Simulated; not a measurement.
Geometry relaxation, with input and output: TaPH3Cl3F2 (part 1 of 2)

The run: geometry relaxation of TaPH3Cl3F2. Method and program: RHF/def2-SVP.

The input holds or restrains some coordinates. It belongs to a series of runs on one base structure; here: pulled along the bonds that form and break, towards end B. Figures and captions count atoms from 1; the log counts them from 0 in places.

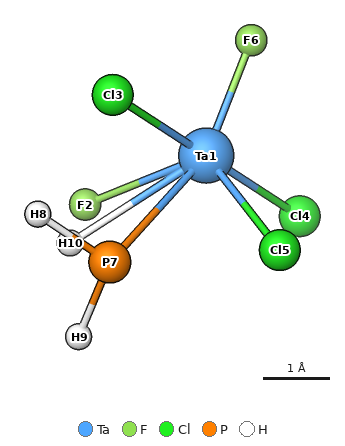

The input geometry (ball-and-stick view, seen at a tilt; atoms are numbered from 1 in the order of the input). Sticks mark near contacts. Bond lengths as drawn: Cl–Ta 2.47 Å, F–Ta 1.93 to 2.28 Å, H–P 1.42 Å, H–Ta 2.48 Å and P–Ta 2.82 Å.

**Summary**

| quantity | value |
| --- | --- |
| outcome | converged under the restraints of the input |
| total energy | −53763.5406 eV |
| mean-field energy | −53763.5406 eV |
| largest force (length of the vector) at the end, held atoms and coordinates included | 0.579 eV/Å |
| hardware | 4 threads of Intel Xeon (Granite Rapids), 32 GiB of memory available, shared host |
| wall time | 30 s (CPU time 1.8 min) |
| peak memory | 0.48 GiB |

**The input**
```yaml
crystal:
  periodic: [false, false, false]
  atoms:
    - { symbol: Ta, position_ang: [0.0, 0.0, 0.0] }
    - { symbol: F, position_ang: [2.28, 0.0, 0.0] }
    - { symbol: Cl, position_ang: [0.0, 0.0, 2.47] }
    - { symbol: Cl, position_ang: [0.0, 0.0, -2.47] }
    - { symbol: Cl, position_ang: [-1.235, 2.139, 0.0] }
    - { symbol: F, position_ang: [-0.965, -1.6714, 0.0] }
    - { symbol: P, position_ang: [0.8892, 2.2041, 1.5178] }
    - { symbol: H, position_ang: [1.296, 1.7607, 2.804] }
    - { symbol: H, position_ang: [1.9873, 2.8198, 0.861] }
    - { symbol: H, position_ang: [2.1179, 1.0589, 0.7292] }
basis:
  gaussian: { orbitals: def2-SVP }
hamiltonian:
  xc: hf
relax:
  f_tol: 0.15
  max_steps: 25
  restrain:
    - { distance: [0, 6], at: 2.52, k: 30.0 }
    - { distance: [9, 1], at: 0.92, k: 30.0 }
    - { distance: [0, 1], at: 3.13, k: 30.0 }
    - { distance: [9, 6], at: 2.62, k: 30.0 }
```

Run as:
```bash
dft run input.yaml --threads 4 --pin off --max-ram 5120MiB --backend cpu --events-out ev --progress --plain --runs-dir out
```

**Log**
```
The last accepted step is kept in [file] (removed where the run ends without a failure and the disk answers)
Engine: dft, x86_64-unknown-linux-gnu
Functional definition: HF
  exchange = exact_x
  correlation = 0
1486 factors; integrals over basis functions are off by at most 3.1e-4 eV
mean field evaluation 1: about -53747.6968 eV, gradient 6.0e1 eV
mean field evaluation 2: about -53747.9042 eV, gradient 6.0e1 eV
mean field evaluation 4: about -53757.3676 eV, gradient 1.0e1 eV
mean field evaluation 8: about -53757.7153 eV, gradient 1.2e0 eV
mean field evaluation 16: about -53757.7421 eV, gradient 2.3e-5 eV
mean field evaluation 32: about -53757.2954 eV, gradient 3.9e0 eV
mean field -53757.74213020 eV, -1975.5605849786 hartree, gradient 2.3e-5 eV, S^2 0.000000; 0 other end points of the search recorded, 0 dependent functions left out
the calculation of the forces begins
reference -53757.74213020 eV, -1975.5605849786 hartree; 50, 50 occupied and 97, 97 virtual orbitals, 1486 factors
relax step   1: F+E_penalty+E_count = -53757.74213020 eV  Δ(F+E_penalty+E_count) = +0.000e0 eV  max|allowed force component| = 3.781e0 eV/Å  E_restraint = 23.07244039 eV  max|allowed force component, restraints' pulls added| = 2.369e1 eV/Å  Δτ_max = 0.0000 Å  (81 SCF iters, accepted)
  distance Ta 0 - P 6 = 2.8200 Å
  distance H 9 - F 1 = 1.2959 Å
  distance Ta 0 - F 1 = 2.2800 Å
  distance H 9 - P 6 = 1.8556 Å
these checks for a lower state are left out or cut short: starts, cluster_reference, orbital_swaps, neighbouring_geometries, increment
1486 factors; integrals over basis functions are off by at most 5.4e-4 eV
mean field -53758.27405119 eV, -1975.5801327145 hartree, gradient 1.4e-5 eV, S^2 0.000000; 0 other end points of the search recorded, 0 dependent functions left out
[... from here on the field's lines of each further geometry are left out, up to the last ...]
relax step   2: F+E_penalty+E_count = -53758.27405119 eV  Δ(F+E_penalty+E_count) = -5.319e-1 eV  max|allowed force component| = 3.435e0 eV/Å  E_restraint = 9.55500728 eV  max|allowed force component, restraints' pulls added| = 1.716e1 eV/Å  Δτ_max = 0.1952 Å  (56 SCF iters, accepted)
relax step   3: F+E_penalty+E_count = -53759.10598734 eV  Δ(F+E_penalty+E_count) = -8.319e-1 eV  max|allowed force component| = 3.808e0 eV/Å  E_restraint = 2.80739963 eV  max|allowed force component, restraints' pulls added| = 8.816e0 eV/Å  Δτ_max = 0.1966 Å  (56 SCF iters, accepted)
relax step   4: F+E_penalty+E_count = -53760.38381841 eV  Δ(F+E_penalty+E_count) = -1.278e0 eV  max|allowed force component| = 3.008e0 eV/Å  E_restraint = 0.53583996 eV  max|allowed force component, restraints' pulls added| = 3.505e0 eV/Å  Δτ_max = 0.1967 Å  (49 SCF iters, accepted)
relax step   5: F+E_penalty+E_count = -53761.36901769 eV  Δ(F+E_penalty+E_count) = -9.852e-1 eV  max|allowed force component| = 1.884e0 eV/Å  E_restraint = 0.07167602 eV  max|allowed force component, restraints' pulls added| = 1.571e0 eV/Å  Δτ_max = 0.1948 Å  (52 SCF iters, accepted)
relax step   6: F+E_penalty+E_count = -53761.98844613 eV  Δ(F+E_penalty+E_count) = -6.194e-1 eV  max|allowed force component| = 8.526e-1 eV/Å  E_restraint = 0.01940036 eV  max|allowed force component, restraints' pulls added| = 8.526e-1 eV/Å  Δτ_max = 0.1949 Å  (46 SCF iters, accepted)
relax step   7: F+E_penalty+E_count = -53762.42563070 eV  Δ(F+E_penalty+E_count) = -4.372e-1 eV  max|allowed force component| = 1.120e0 eV/Å  E_restraint = 0.00804785 eV  max|allowed force component, restraints' pulls added| = 1.236e0 eV/Å  Δτ_max = 0.2000 Å  (44 SCF iters, accepted)
relax step   8: F+E_penalty+E_count = -53762.79215985 eV  Δ(F+E_penalty+E_count) = -3.665e-1 eV  max|allowed force component| = 1.224e0 eV/Å  E_restraint = 0.00642302 eV  max|allowed force component, restraints' pulls added| = 1.146e0 eV/Å  Δτ_max = 0.1946 Å  (43 SCF iters, accepted)
relax step   9: F+E_penalty+E_count = -53763.08155540 eV  Δ(F+E_penalty+E_count) = -2.894e-1 eV  max|allowed force component| = 1.131e0 eV/Å  E_restraint = 0.00451723 eV  max|allowed force component, restraints' pulls added| = 1.050e0 eV/Å  Δτ_max = 0.1996 Å  (43 SCF iters, accepted)
relax step  10: F+E_penalty+E_count = -53763.30444199 eV  Δ(F+E_penalty+E_count) = -2.229e-1 eV  max|allowed force component| = 7.184e-1 eV/Å  E_restraint = 0.00554559 eV  max|allowed force component, restraints' pulls added| = 3.693e-1 eV/Å  Δτ_max = 0.1947 Å  (43 SCF iters, accepted)
relax step  11: F+E_penalty+E_count = -53763.44927135 eV  Δ(F+E_penalty+E_count) = -1.448e-1 eV  max|allowed force component| = 5.868e-1 eV/Å  E_restraint = 0.00573391 eV  max|allowed force component, restraints' pulls added| = 1.872e-1 eV/Å  Δτ_max = 0.1994 Å  (42 SCF iters, accepted)
relax step  12: F+E_penalty+E_count = -53763.50473861 eV  Δ(F+E_penalty+E_count) = -5.547e-2 eV  max|allowed force component| = 1.279e0 eV/Å  E_restraint = 0.00396283 eV  max|allowed force component, restraints' pulls added| = 1.181e0 eV/Å  Δτ_max = 0.1946 Å  (42 SCF iters, accepted)
relax step  13: F+E_penalty+E_count = -53763.53008840 eV  Δ(F+E_penalty+E_count) = -2.535e-2 eV  max|allowed force component| = 5.377e-1 eV/Å  E_restraint = 0.00600090 eV  max|allowed force component, restraints' pulls added| = 3.511e-1 eV/Å  Δτ_max = 0.1995 Å  (43 SCF iters, accepted)
the calculation of the forces begins
reference -53763.54057538 eV, -1975.7736739086 hartree; 50, 50 occupied and 97, 97 virtual orbitals, 1489 factors
relax step  14: F+E_penalty+E_count = -53763.54057538 eV  Δ(F+E_penalty+E_count) = -1.049e-2 eV  max|allowed force component| = 5.548e-1 eV/Å  E_restraint = 0.00426288 eV  max|allowed force component, restraints' pulls added| = 9.291e-2 eV/Å  Δτ_max = 0.1367 Å  (43 SCF iters, accepted)
```

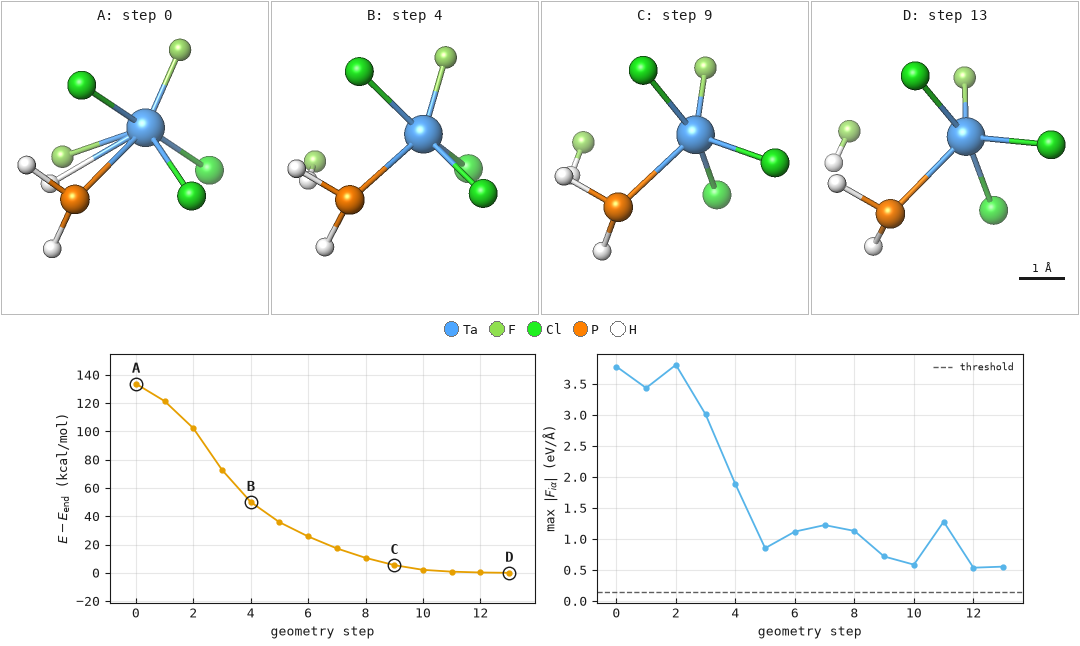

Frames of the restrained relaxation (ball-and-stick view, seen at a tilt) above the curves, on which the letters mark them (the first geometry is step 0 here and step 1 in the log).

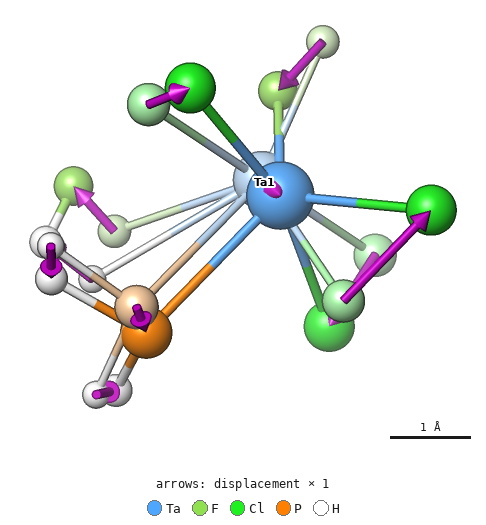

Start (faint) and end (solid) with the displacements as pink arrows, at true length (ball-and-stick view, seen at a tilt). The two geometries are laid on each other by the best rigid fit. Cl5 moves most after the best rigid fit: 1.62 Å. Largest moves by element: Cl 1.62 Å, H 0.94 Å, F 0.90 Å, Ta 0.73 Å, P 0.45 Å. Distances before and after: Ta1–F2 2.280 → 3.126 Å, Ta1–H10 2.478 → 3.272 Å, F2–H10 1.296 → 0.911 Å, Ta1–P7 2.820 → 2.529 Å. New bonds form: F2–H10 (1.30 → 0.91 Å). Bonds break: Ta1–F2 (2.28 → 3.13 Å). Among the angles that change: Cl5–Ta1–P7 58.7° → 109.8°, Cl4–Ta1–P7 122.6° → 83.5°, Cl3–Ta1–P7 57.4° → 83.2°. After 13 geometry steps the energy has fallen by 133.7 kcal/mol. The largest force component goes from 3.8 to 0.55 eV/Å. (Atoms are counted from 1 in the order of the input.)

```
  distance Ta 0 - P 6 = 2.5286 Å
  distance H 9 - F 1 = 0.9106 Å
  distance Ta 0 - F 1 = 3.1261 Å
  distance H 9 - P 6 = 2.6304 Å
1489 factors; integrals over basis functions are off by at most 8.9e-4 eV
mean field -53763.54057538 eV, -1975.7736739086 hartree, gradient 1.4e-5 eV, S^2 0.000000; 1 other end points of the search recorded, 0 dependent functions left out
the calculation of the forces begins
reference -53763.54057538 eV, -1975.7736739086 hartree; 50, 50 occupied and 97, 97 virtual orbitals, 1489 factors
Total energy: -53763.54057538 eV, -1975.7736739086 hartree
Atom 0 at    -0.475865     0.516262     0.264189 Å, force    -0.051839    -0.280233    -0.093980 eV/Å
Atom 1 at     2.478635    -0.471995     0.523124 Å, force     0.036584     0.383505     0.121540 eV/Å
Atom 2 at    -0.694749    -0.045411     2.525493 Å, force     0.012226    -0.007254    -0.004724 eV/Å
Atom 3 at     0.256722     1.314867    -1.810319 Å, force     0.005404    -0.005321     0.014310 eV/Å
Atom 4 at    -2.612137     1.331475     0.054246 Å, force    -0.011096    -0.001522    -0.007960 eV/Å
Atom 5 at    -0.186439    -1.248838    -0.221485 Å, force    -0.035834     0.037291    -0.001494 eV/Å
Atom 6 at     1.043475     2.322402     1.171506 Å, force    -0.063767     0.490427     0.144549 eV/Å
Atom 7 at     1.684870     1.800627     2.307001 Å, force     0.033748    -0.019501    -0.063673 eV/Å
Atom 8 at     2.130100     2.441603     0.288750 Å, force     0.008697    -0.042640     0.043157 eV/Å
Atom 9 at     2.745787     0.350107     0.809496 Å, force     0.065878    -0.554752    -0.151725 eV/Å
Dipole moment:     0.327151     0.334953     0.165495 e Å
```
